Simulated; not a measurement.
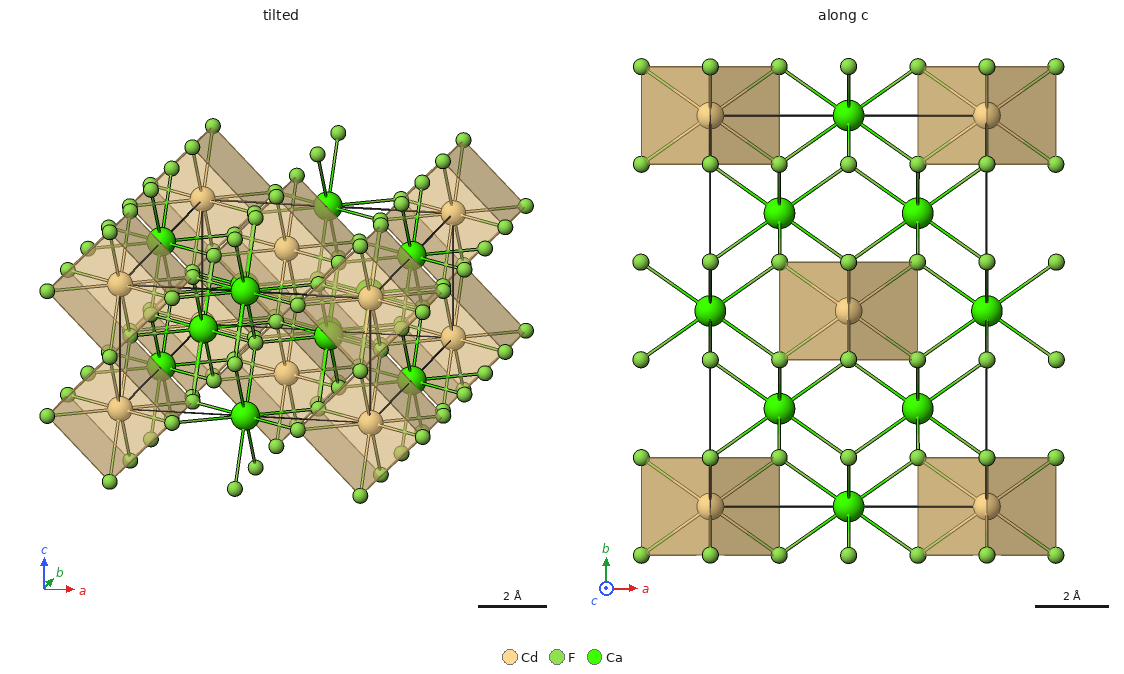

The image is a polyhedral drawing of a crystal, viewed slightly off an axis and along the c axis. The box is the conventional unit cell; atoms on or close to its faces, edges and corners are drawn wherever they repeat. Some neighbours outside the box are added.

Ca3CdF8, space group Cmmm (No. 65), a = 7.679 Å, b = 10.854 Å, c = 3.835 Å, α = 90.00°, β = 90.00°, γ = 90.00°. Source of the structure: a structure type filled with these elements by a generator (whether the compound takes this form wasn't checked). Earlier steps of the study, as a rule a relaxation of our own, may have changed the cell and positions, so they can lie some per cent off the listed ones. The program was used for an electronic-structure calculation on it.

This one geometry was computed with an electronic-structure code (DFT, plane waves, PAW) at five levels of theory: PBE, PBE0, r2SCAN, HSE06 and PBE with spin-orbit coupling. It was relaxed beforehand with r2SCAN.

Which level gives the highest pressure at this volume, and what does that say about its equilibrium volume?

Highest: PBE (3.9 GPa) and PBE with spin-orbit coupling (3.9 GPa), which points to the largest equilibrium volume. Lowest, with the smallest volume: r2SCAN (0.0 GPa). Levels within 0.5 GPa of each other can't be told apart.

How does the band gap change with the level of theory?

PBE with spin-orbit coupling: a gap of 5.32 eV, indirect; PBE: a gap of 5.33 eV, indirect; r2SCAN: a gap of 6.02 eV, indirect; HSE06: a gap of 7.44 eV, indirect; PBE0: a gap of 8.21 eV, indirect.

Collect the results in a table.

| level | cutoff (eV) | k-mesh of the run's cell | gap (eV) | pressure (GPa) |
| --- | --- | --- | --- | --- |
| PBE | 420 | 4×4×6 | 5.33 | 3.9 |
| PBE0 | 420 | 2×2×4 | 8.21 | 1.3 |
| r2SCAN | 500 | 4×4×6 | 6.02 | 0.0 |
| HSE06 | 420 | 2×2×4 | 7.44 | 1.5 |
| PBE with spin-orbit coupling | 420 | 4×4×6 | 5.32 | 3.9 |

Gaps are taken on the k-mesh, the band path or extra points of each run.

Cost: 5 timed runs behind this (inputs of 12 atoms) took 3.1 to 24 s of wall time each (median 10 s), on one NVIDIA H100 GPU, with 2 threads of AMD EPYC 7R13 (Zen 3). Of these: PBE band structure, 3.1 s; r2SCAN single point, 3.4 s; HSE06 single point, 24 s; PBE0 single point, 24 s. This isn't a like-for-like benchmark. The hosts were shared, so the times are rough. The program was a development build.
